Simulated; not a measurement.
# 1T-CaF2 bilayer (AB) in a perpendicular field, part 3 of 4

What dipole does a perpendicular field induce in the 1T-CaF2 bilayer (AB), and does the gap follow? A positive field points along +c.

Plane-wave DFT, PBE-D4, built-in PAW (the session's first sound run).

So far, gap along the path (eV): step 3 (single point, field 0) 6.98; step 5 (field -0.1 V/Å) 6.86; step 6 (field 0.2 V/Å) 6.60; step 7 (field -0.2 V/Å) 6.60; step 8 (field 0.35 V/Å) 6.06.

## Step 9: Response, atoms held

This step: plane-wave DFT, PBE-D4, built-in PAW; response to a field along the normal, atoms held.

The dipoles give the slope, and the difference of two potentials shows where the field is screened.

This step gave:

| Property | Result |
| --- | --- |
| equivalent conductor thickness p/(ε₀AE) | 3.878 Å |
| distance between the outer atoms | 5.079 Å |

The dipole of the cell by applied field:

| applied field (V/Å) | dipole of the cell (e·Å) |
| --- | --- |
| -0.200 | -0.0515 |
| -0.100 | -0.0257 |
| 0.000 | -2.4e-6 |
| 0.100 | 0.0257 |
| 0.200 | 0.0515 |
| 0.350 | 0.0901 |

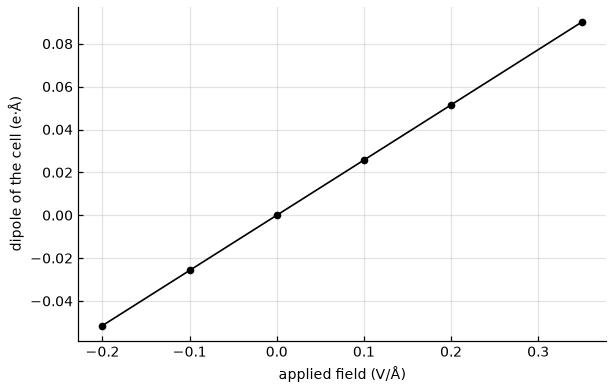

Dipole of the cell against applied field.

Local field over the applied field, running mean. From the potentials at -0.1 and 0.1 V/Å; running mean over 2.5 Å. The local field over applied field by z:

| z (Å) | local field over applied field |
| --- | --- |
| 5 | 1.000 |
| 6 | 0.994 |
| 7 | 0.943 |
| 8 | 0.762 |
| 9 | 0.524 |
| 10 | 0.418 |
| 11 | 0.445 |
| 12 | 0.449 |
| 13 | 0.417 |
| 14 | 0.507 |
| 15 | 0.743 |
| 16 | 0.934 |
| 17 | 0.993 |
| 18 | 0.999 |
| 19 | 1.000 |

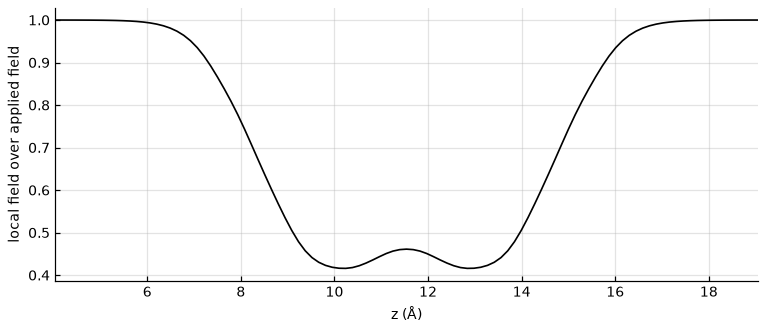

Local field over applied field against z.

The induced electron density oscillates, so the rows of the table below give means over windows of 2 Å about each position, cut where the curve ends. Its maxima inside the range that stand out by 2 % of the span (Å: e/Å³ per V/Å): 8.4: 0.00258, 9.1: 0.00189, 10.0: 1.0e-4, 11.0: 2.9e-4, 11.8: 3.0e-4, 12.5: 0.00172, 13.4: 1.1e-4, 14.3: -8.1e-4. Its minima: 8.8: 8.1e-4, 9.7: -1.1e-4, 10.5: -0.00172, 11.3: -3.0e-4, 12.1: -3.0e-4, 13.1: -1.0e-4, 14.0: -0.00189, 14.7: -0.00258.

Electrons, planar mean, per unit field. Table of induced electron density by z; means over each step:

```csv
z (Å),induced electron density (e/Å³ per V/Å)
6,5.5e-5
8,0.00138
10,-1.5e-5
12,3.7e-4
14,-0.00121
16,-5.8e-4
18,-5.1e-6
```

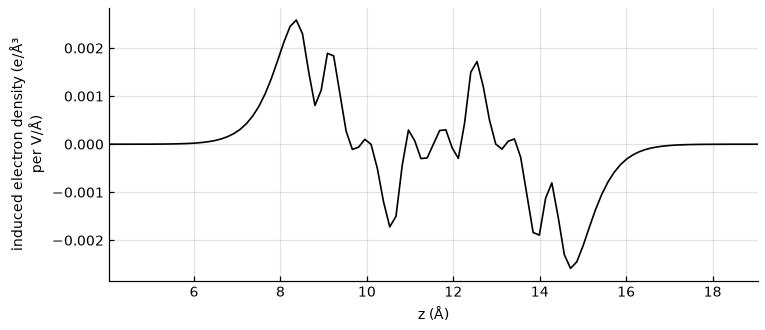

Induced electron density, plotted against z.

The smaller of the gaps on the path and on the k-mesh, counted as 0 under 0.03 eV; in a wide-gap layer a fall can come from a state in the tilted vacuum. The gap by applied field:

| applied field (V/Å) | gap (eV) |
| --- | --- |
| -0.200 | 6.60 |
| -0.100 | 6.86 |
| 0.000 | 6.98 |
| 0.100 | 6.86 |
| 0.200 | 6.60 |
| 0.350 | 6.06 |

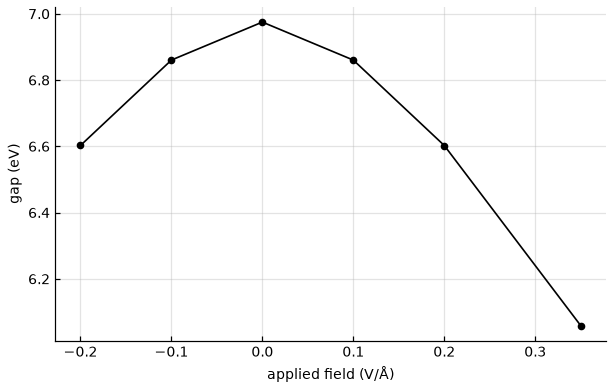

Gap, plotted against applied field.

By hand: between -0.1 and 0.1 V/Å the dipole changes by 0.05147 e·Å, a slope of 0.2574 e·Å²/V. A perfect conductor of thickness t has p = ε₀AEt, so t = 180.95 × 0.2574 / 12.008 = 3.88 Å (e/ε₀ = 180.95 V·Å, A in Å²).

The induced dipole is that of a conductor 3.88 Å thick.

## Step 10: Relaxing in the field, field 0.1 V/Å

This step: plane-wave DFT, PBE-D4, built-in PAW.

Now the atoms may follow the field. A weak field makes forces of meV/Å to tens of meV/Å, so the force tolerance is set well below the usual one.

The input, input.yaml:

```yaml
crystal:
  lattice:
    - [3.7236034674, 0.0, 0.0]
    - [-1.8618017337, 3.2247351964, 0.0]
    - [0.0, 0.0, 23.0789866196]
  atoms:
    - { symbol: F, position: [0.6666666667, 0.3333333333, 0.3899651292] }
    - { symbol: Ca, position: [0.0, 0.0, 0.4285216591] }
    - { symbol: F, position: [0.3333333333, 0.6666666667, 0.4659539422] }
    - { symbol: F, position: [0.0, 0.0, 0.5340460578] }
    - { symbol: Ca, position: [0.3333333333, 0.6666666667, 0.5714783409] }
    - { symbol: F, position: [0.6666666667, 0.3333333333, 0.6100348708] }
kpoints:
  mp_grid: { grid: [12, 12, 1] }
hamiltonian:
  xc: pbe
  dispersion: d4
scf:
  occupations: { method: fermi_dirac, width: 0.02585 }
  convergence: { dr2_threshold: 1.0e-10 }
efield:
  axis: 3
  dipole_correction: true
  ramp_position: 0.97
  ramp_width: 0.06
  amplitude: 0.1
relax:
  f_tol: 0.001
  max_steps: 60
output:
  write_potential: true
  write_density: true
  volumetric_format: npy
```

On the command line:

```sh
$ dft run input.yaml --threads 4 --pin off --max-ram 6144MiB --backend cpu --events-out ev --progress --plain --runs-dir out
```

Numbers of over 12 decimals in the logs are rounded to 6 here.

The program printed:

```text
[...]
Crystal: 6 atoms, lattice volume = 277.124 Å³
Basis set: ecut = 420 eV, 5441 PW (Γ), exchange–correlation on 50×50×320 points (8 copies of the dense FFT grid, shifted against one another)
Bands: 30, of which v1, the nominal top of the filled ones, is band 24 counted from 1 (23 counted from 0)
Symmetry: 6 space group operations
k-points: 19 of 144 (time reversal used)
[...]
SCF iter   1: F=—  HF=-6882.705495 eV  |F-HF|=—  |Δ(HF+E_count)|=         —  Δρ=6.15e-2  dr2=1.05e1  ethr=3.10e-3  p=0.047 e·Å  D=3.07e-2 V/Å  ΔV_dip=-0.71 eV  dr2_dipole=6.32e-4  V_vac-E_F(+/−)=9.91/8.55 eV  ⟨swp⟩=13.9  Hψ=3932  notcnv=0
[...]
SCF iter  12: F=-6879.576607 eV  HF=-6879.576607 eV  |F-HF|=1.34e-10  |Δ(HF+E_count)|=  2.30e-10  Δρ=1.94e-7  dr2=6.14e-11  ethr=1.00e-12  p=0.026 e·Å  D=1.68e-2 V/Å  ΔV_dip=-0.39 eV  dr2_dipole=3.13e-13  V_vac-E_F(+/−)=5.79/4.11 eV  ⟨swp⟩=7.0  Hψ=3065  notcnv=0
SCF 1 converged in 12 iterations: F = -6879.576607 eV  dr2 = 6.14e-11
[...]
relax step   1: F+E_penalty+E_count = -6879.57660674 eV  Δ(F+E_penalty+E_count) = +0.000e0 eV  max|allowed force component| = 9.915e-2 eV/Å  Δτ_max = 0.0000 Å  (12 SCF iters, accepted)
[...]
SCF iter   8: F=-6879.577384 eV  HF=-6879.577384 eV  |F-HF|=1.11e-10  |Δ(HF+E_count)|=  3.27e-10  Δρ=2.26e-7  dr2=5.19e-11  ethr=1.00e-12  p=0.047 e·Å  D=3.04e-2 V/Å  ΔV_dip=-0.70 eV  dr2_dipole=2.20e-14  V_vac-E_F(+/−)=5.62/4.25 eV  ⟨swp⟩=5.7  Hψ=3344  notcnv=0
SCF 2 converged in 8 iterations: F = -6879.577384 eV  dr2 = 5.19e-11
relax step   2: F+E_penalty+E_count = -6879.57738378 eV  Δ(F+E_penalty+E_count) = -7.770e-4 eV  max|allowed force component| = 2.266e-2 eV/Å  Δτ_max = 0.0073 Å  (8 SCF iters, accepted)
SCF iter   1: F=—  HF=-6879.577809 eV  |F-HF|=—  |Δ(HF+E_count)|=         —  Δρ=7.42e-5  dr2=5.50e-5  ethr=1.73e-6  p=0.047 e·Å  D=3.04e-2 V/Å  ΔV_dip=-0.70 eV  dr2_dipole=2.06e-5  V_vac-E_F(+/−)=5.62/4.25 eV  ⟨swp⟩=2.4  Hψ=1198  notcnv=0  defer=33
[...]
SCF iter   7: F=-6879.577444 eV  HF=-6879.577444 eV  |F-HF|=2.00e-11  |Δ(HF+E_count)|=  2.46e-10  Δρ=2.26e-7  dr2=7.59e-11  ethr=1.00e-12  p=0.042 e·Å  D=2.77e-2 V/Å  ΔV_dip=-0.64 eV  dr2_dipole=4.59e-15  V_vac-E_F(+/−)=5.65/4.23 eV  ⟨swp⟩=7.0  Hψ=3097  notcnv=0
SCF 3 converged in 7 iterations: F = -6879.577444 eV  dr2 = 7.59e-11
relax step   3: F+E_penalty+E_count = -6879.57744407 eV  Δ(F+E_penalty+E_count) = -6.029e-5 eV  max|allowed force component| = 7.649e-4 eV/Å  Δτ_max = 0.0019 Å  (7 SCF iters, accepted)
[...]
the band table was solved once a step of the walk had ended and its energy, with any forces and stress, was formed, with the checks that follow a solve (3754 applications of the Hamiltonian). They found nothing against the state; the energy, forces and stress were not computed again (output.eigenvalues in the input reference)
[...]
SCF converged after 7 iterations
Free energy (F): -6879.577444 eV
[...]
Internal energy: -6879.577444 eV  (E = F + TS)
E sigma→0 (E₀):  -6879.577444 eV
Fermi energy:    -1.494958 eV
Dipole field:    D = 0.027733 V/Å  (p = 0.042472 e·Å, saw-weighted, corrected)
Work function:   not extracted (applied field tilts the vacuum); planar V_es + V_field profile in the machine report
[...]
--- Forces (eV/Å), atoms counted from 1 ---
  atom   1  F     -0.00000000    -0.00000000     0.00018758
  atom   2  Ca    -0.00000000     0.00000000     0.00004424
  atom   3  F      0.00000000     0.00000000    -0.00076667
  atom   4  F      0.00000000    -0.00000000    -0.00023299
  atom   5  Ca     0.00000000    -0.00000000     0.00034100
  atom   6  F     -0.00000000     0.00000000     0.00041597
  max |Σ_I F_I| component: 1.09e-5 eV/Å
--- Band table (eV; the first three rows and the last of 19) ---
  k-point 0: bands = [... 20 lower, -5.4123, -5.2676, -5.2244, -5.2244, 1.9322, 2.3624, 3.2547, 3.9088, ... 2 higher]
  k-point 1: bands = [... 20 lower, -5.4350, -5.2389, -5.2313, -5.2173, 2.0620, 2.4610, 3.3576, 3.9090, ... 2 higher]
  k-point 2: bands = [... 20 lower, -5.4190, -5.2576, -5.2081, -5.1677, 2.4138, 2.7441, 3.6520, 3.7987, ... 2 higher]
  k-point 18: bands = [... 20 lower, -5.3019, -5.2987, -5.2755, -5.1011, 3.6665, 4.0162, 4.0168, 4.3231, ... 2 higher]
--- Relaxed structure (3 steps of the walk, 3 accepted, 0 SCFs on fresh bases) ---
  F+E_penalty+E_count = -6879.57744407 eV   max|allowed force component| = 7.649e-4 eV/Å
  atoms:
    - { symbol: F, position: [0.666667, 0.333333, 0.389773] }
    - { symbol: Ca, position: [1.9081257180918493e-19, 0, 0.428762] }
    - { symbol: F, position: [0.333333, 0.666667, 0.465891] }
    - { symbol: F, position: [0, 0, 0.533985] }
    - { symbol: Ca, position: [0.333333, 0.666667, 0.571733] }
    - { symbol: F, position: [0.666667, 0.333333, 0.609857] }
```

Wall time 7 s (4 threads of Intel Xeon Platinum 8488C (Sapphire Rapids), shared host); peak memory 0.61 GiB.

Step by step:

| step | energy less that of the first step (eV) | largest force component (eV/Å) |
| --- | --- | --- |
| 1 | 0.0000 | 0.0992 |
| 2 | -0.0008 | 0.0227 |
| 3 | -0.0008 | 0.0008 |

The run keeps the 6 symmetry operations that it works with, so distortions that break them were not tested.

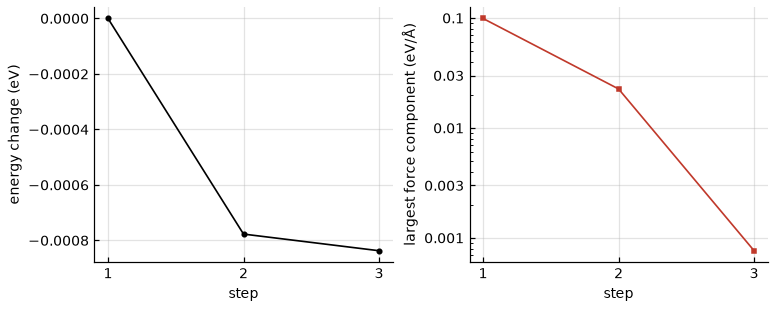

Energy and largest force along the relaxation.

The relaxed structure:

```xyz
6
Lattice="3.7236 0.0000 0.0000 -1.8618 3.2247 0.0000 0.0000 0.0000 23.0790" Properties=species:S:1:pos:R:3
F     1.8618    1.0749    8.9956
Ca    0.0000    0.0000    9.8954
F     0.0000    2.1498   10.7523
F     0.0000    0.0000   12.3238
Ca    0.0000    2.1498   13.1950
F     1.8618    1.0749   14.0749
```

Numbers from this step:

```
gap on the k-mesh       : 6.949 eV
dipole along the normal : 0.04247 e·Å
```

The relaxation took 3 steps and lowered the energy by 8.4e-4 eV; the largest force on the free atoms ends at 7.6e-4 eV/Å.

The dipole is 0.0425 e·Å, and the gap on the mesh 6.949 eV.

## Step 11: Field on, atoms free, field -0.1 V/Å

The opposite sign, again from the field-free geometry; the difference of the two cancels what relaxes without a field.

input.yaml, as its differences from that of step 10:

```diff
@@ -25,3 +25,3 @@
   ramp_width: 0.06
-  amplitude: 0.1
+  amplitude: -0.1
 relax:
```

The program printed:

```text
[...]
Crystal: 6 atoms, lattice volume = 277.124 Å³
Basis set: ecut = 420 eV, 5441 PW (Γ), exchange–correlation on 50×50×320 points (8 copies of the dense FFT grid, shifted against one another)
Bands: 30, of which v1, the nominal top of the filled ones, is band 24 counted from 1 (23 counted from 0)
Symmetry: 6 space group operations
k-points: 19 of 144 (time reversal used)
[...]
F+E_penalty+E_count = -6879.57744407 eV   max|allowed force component| = 7.648e-4 eV/Å
  atoms:
    - { symbol: F, position: [0.666667, 0.333333, 0.390143] }
    - { symbol: Ca, position: [-2.0221652832452016e-19, 0, 0.428267] }
    - { symbol: F, position: [0.333333, 0.666667, 0.466015] }
    - { symbol: F, position: [0, 0, 0.534109] }
    - { symbol: Ca, position: [0.333333, 0.666667, 0.571238] }
    - { symbol: F, position: [0.666667, 0.333333, 0.610227] }
[key lines of the parts left out:]
SCF converged after 7 iterations
Free energy (F): -6879.577444 eV
Fermi energy:    -1.494958 eV
Dipole field:    D = -0.027733 V/Å  (p = -0.042472 e·Å, saw-weighted, corrected)
```

Elapsed: 7 s, on 4 threads; peak memory 0.62 GiB; 27 s of CPU time.

Step by step:

```
step  energy less that of the first step (eV)  largest force component (eV/Å)
   1                                   0.0000                          0.0992
   2                                  -0.0008                          0.0227
   3                                  -0.0008                          0.0008
```

The run keeps the 6 symmetry operations that it works with, so distortions that break them were not tested.

The relaxed structure:

```cif
data_structure
_symmetry_space_group_name_H-M 'P 1'
_symmetry_Int_Tables_number 1
_cell_length_a 3.7236
_cell_length_b 3.7236
_cell_length_c 23.0790
_cell_angle_alpha 90.000
_cell_angle_beta 90.000
_cell_angle_gamma 120.000
_cell_volume 277.12
loop_
_atom_site_label
_atom_site_type_symbol
_atom_site_fract_x
_atom_site_fract_y
_atom_site_fract_z
_atom_site_occupancy
F1 F 0.66667 0.33333 0.39014 1
Ca2 Ca 0.00000 0.00000 0.42827 1
F3 F 0.33333 0.66667 0.46602 1
F4 F 0.00000 0.00000 0.53411 1
Ca5 Ca 0.33333 0.66667 0.57124 1
F6 F 0.66667 0.33333 0.61023 1
```

Numbers from this step:

- dipole along the normal: -0.04247 e·Å

The relaxation took 3 steps and lowered the energy by 8.4e-4 eV; the largest force on the free atoms ends at 7.6e-4 eV/Å.

The dipole is -0.0425 e·Å, and the gap on the mesh 6.949 eV.

## Step 12: Response, atoms relaxed

This step: plane-wave DFT, PBE-D4, built-in PAW; response to a field along the normal, atoms relaxed.

The same analysis on the two relaxed runs holds the ionic part too; their mesh is coarser, so small differences from the held value can come from that.

Numbers from this step:

```yaml
equivalent_conductor_thickness_p_eps_0ae: 6.400 Å
```

Dipole of the cell against applied field:

```
applied field (V/Å)  dipole of the cell (e·Å)
            -0.1000                   -0.0425
             0.1000                    0.0425
```

The local field over applied field oscillates, so the rows of the table below give means over windows of 1.73 Å about each position, cut where the curve ends. Its maxima inside the range that stand out by 2 % of the span (Å: value): 8.1: 0.988, 9.8: 0.0950, 11.5: 0.807, 13.3: 0.0950, 15.0: 0.988. Its minima: 7.4: 0.733, 9.2: -0.213, 10.7: -0.350, 12.4: -0.350, 13.8: -0.213, 15.7: 0.733.

Local field over the applied field, running mean. From the potentials at -0.1 and 0.1 V/Å; running mean over 2.5 Å. Table of local field over applied field by z; means over each step:

```
z (Å)  local field over applied field
 4.90                           0.999
 6.63                           0.914
 8.36                           0.528
10.09                          -0.121
11.82                           0.244
13.55                         -0.0444
15.28                           0.797
17.01                           0.983
18.74                           1.000
```

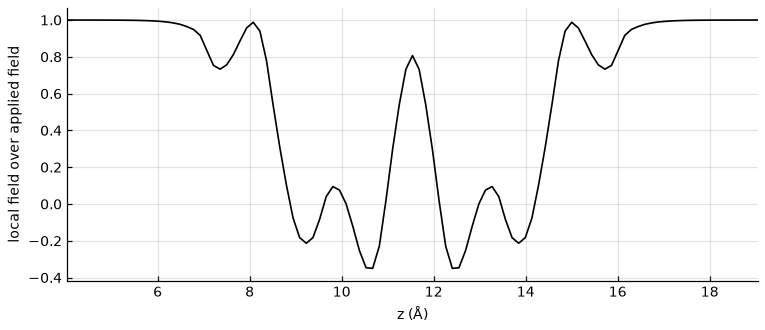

Local field over applied field against z.

The induced electron density oscillates, so the rows of the table below give means over windows of 1.73 Å about each position, cut where the curve ends. Its maxima inside the range that stand out by 2 % of the span (Å: e/Å³ per V/Å): 8.7: 0.0562, 10.4: 0.0756, 12.0: 0.0158, 13.7: 0.111. Its minima: 9.4: -0.111, 11.1: -0.0158, 12.7: -0.0756, 14.4: -0.0562.

Electrons, planar mean, per unit field. Table of induced electron density by z; means over each step:

| z (Å) | induced electron density (e/Å³ per V/Å) |
| --- | --- |
| 4.90 | 2.4e-6 |
| 6.63 | 2.6e-4 |
| 8.36 | 0.00886 |
| 10.09 | -0.00387 |
| 11.82 | -0.0112 |
| 13.55 | 0.0169 |
| 15.28 | -0.0109 |
| 17.01 | -5.6e-5 |
| 18.74 | -7.1e-7 |

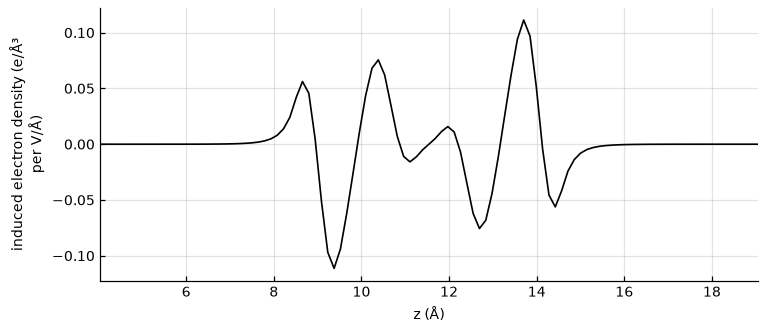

Induced electron density against z.

The induced dipole is that of a conductor 6.40 Å thick.

## Step 13: Same geometry, cutoff 420 eV, functional LDA

This step: plane-wave DFT, LDA, built-in PAW.

The geometry is kept and the functional is LDA; other changes against the main runs: SCF threshold 1.0e-10 → 1.0e-09 eV, k-mesh 18×18×1 → 6×6×1 and no dispersion term, which doesn't act on the electrons.

input.yaml, as its differences from that of step 11:

```diff
@@ -13,9 +13,8 @@
 kpoints:
-  mp_grid: { grid: [12, 12, 1] }
+  mp_grid: { grid: [6, 6, 1] }
 hamiltonian:
-  xc: pbe
-  dispersion: d4
+  xc: lda
 scf:
   occupations: { method: fermi_dirac, width: 0.02585 }
-  convergence: { dr2_threshold: 1.0e-10 }
+  convergence: { dr2_threshold: 1.0e-09 }
 efield:
@@ -25,6 +24,3 @@
   ramp_width: 0.06
-  amplitude: -0.1
-relax:
-  f_tol: 0.001
-  max_steps: 60
+  amplitude: 0.1
 output:
```

The program printed:

```text
[...]
Crystal: 6 atoms, lattice volume = 277.124 Å³
Basis set: ecut = 420 eV, 5441 PW (Γ)
Bands: 30, of which v1, the nominal top of the filled ones, is band 24 counted from 1 (23 counted from 0)
Symmetry: 6 space group operations
k-points: 7 of 36 (time reversal used)
[...]
SCF iter   1: F=—  HF=-6735.154294 eV  |F-HF|=—  |Δ(HF+E_count)|=         —  Δρ=5.38e-2  dr2=8.54e0  ethr=3.10e-3  p=0.047 e·Å  D=3.07e-2 V/Å  ΔV_dip=-0.71 eV  dr2_dipole=6.17e-4  V_vac-E_F(+/−)=10.15/8.79 eV  ⟨swp⟩=14.7  Hψ=1621  notcnv=0
[...]
SCF iter  11: F=-6732.399886 eV  HF=-6732.399886 eV  |F-HF|=4.46e-11  |Δ(HF+E_count)|=   1.30e-9  Δρ=2.81e-7  dr2=1.37e-10  ethr=2.08e-12  p=0.026 e·Å  D=1.69e-2 V/Å  ΔV_dip=-0.39 eV  dr2_dipole=5.92e-15  V_vac-E_F(+/−)=6.17/4.50 eV  ⟨swp⟩=15.6  Hψ=896  notcnv=0
SCF 1 converged in 11 iterations: F = -6732.399886 eV  dr2 = 1.37e-10
[...]
SCF converged after 11 iterations
Free energy (F): -6732.399886 eV
[...]
Internal energy: -6732.399886 eV  (E = F + TS)
E sigma→0 (E₀):  -6732.399886 eV
Fermi energy:    -1.908608 eV
Dipole field:    D = 0.016934 V/Å  (p = 0.025935 e·Å, saw-weighted, corrected)
Work function:   not extracted (applied field tilts the vacuum); planar V_es + V_field profile in the machine report
[...]
--- Band table (eV; the first three rows and the last of 7) ---
  k-point 0: bands = [... 20 lower, -5.8205, -5.6128, -5.5700, -5.5700, 1.4794, 2.1314, 3.0564, 3.5373, ... 2 higher]
  k-point 1: bands = [... 20 lower, -5.8210, -5.6090, -5.5739, -5.5092, 1.9959, 2.5178, 3.1938, 3.4797, ... 2 higher]
  k-point 2: bands = [... 20 lower, -5.7435, -5.6909, -5.6082, -5.3744, 2.8569, 3.0629, 3.3006, 3.5877, ... 2 higher]
  k-point 6: bands = [... 20 lower, -5.7043, -5.6896, -5.6183, -5.4393, 3.0660, 3.4404, 3.5589, 3.8519, ... 2 higher]
```

Wall time 1.5 s (4 threads); peak memory 0.53 GiB.

This step gave:

* dipole along the normal: 0.02593 e·Å

The dipole is 0.0259 e·Å.

## Step 14: Same geometry, cutoff 420 eV, functional LDA (run 2)

The same run in the opposite field.

input.yaml, as its differences from that of step 13:

```diff
@@ -24,3 +24,3 @@
   ramp_width: 0.06
-  amplitude: 0.1
+  amplitude: -0.1
 output:
```

The program printed:

```text
[...]
Crystal: 6 atoms, lattice volume = 277.124 Å³
Basis set: ecut = 420 eV, 5441 PW (Γ)
Bands: 30, of which v1, the nominal top of the filled ones, is band 24 counted from 1 (23 counted from 0)
Symmetry: 6 space group operations
k-points: 7 of 36 (time reversal used)
[...]
k-point 0: bands = [... 20 lower, -5.8205, -5.6128, -5.5700, -5.5700, 1.4794, 2.1314, 3.0554, 3.5369, ... 2 higher]
  k-point 1: bands = [... 20 lower, -5.8210, -5.6090, -5.5739, -5.5092, 1.9959, 2.5178, 3.1938, 3.4787, ... 2 higher]
  k-point 2: bands = [... 20 lower, -5.7435, -5.6909, -5.6082, -5.3744, 2.8569, 3.0629, 3.3006, 3.5877, ... 2 higher]
  k-point 6: bands = [... 20 lower, -5.7043, -5.6896, -5.6183, -5.4393, 3.0660, 3.4404, 3.5589, 3.8519, ... 2 higher]
[key lines of the parts left out:]
SCF converged after 11 iterations
Free energy (F): -6732.399886 eV
Fermi energy:    -1.908601 eV
Dipole field:    D = -0.016934 V/Å  (p = -0.025934 e·Å, saw-weighted, corrected)
```

Elapsed: 1.5 s, on 4 threads; peak memory 0.53 GiB.

The dipole is -0.0259 e·Å.

(Continued in part 4 of 4.)

[Logs are printed without paths, hosts, clocks, repeated set-up lines and the standing remarks that a program may print on its own settings, such as how far it seeks lower states.]

[Hosts, paths, dates, database ids (printed as entryN), source tags and the programs' standing remarks are cut or masked in the printed files.]

[Maps of the electrostatic potential energy from the program leave out the sawtooth potential of an applied field or a dipole correction, so their vacuum need not be flat; planar profiles and work functions include it.]
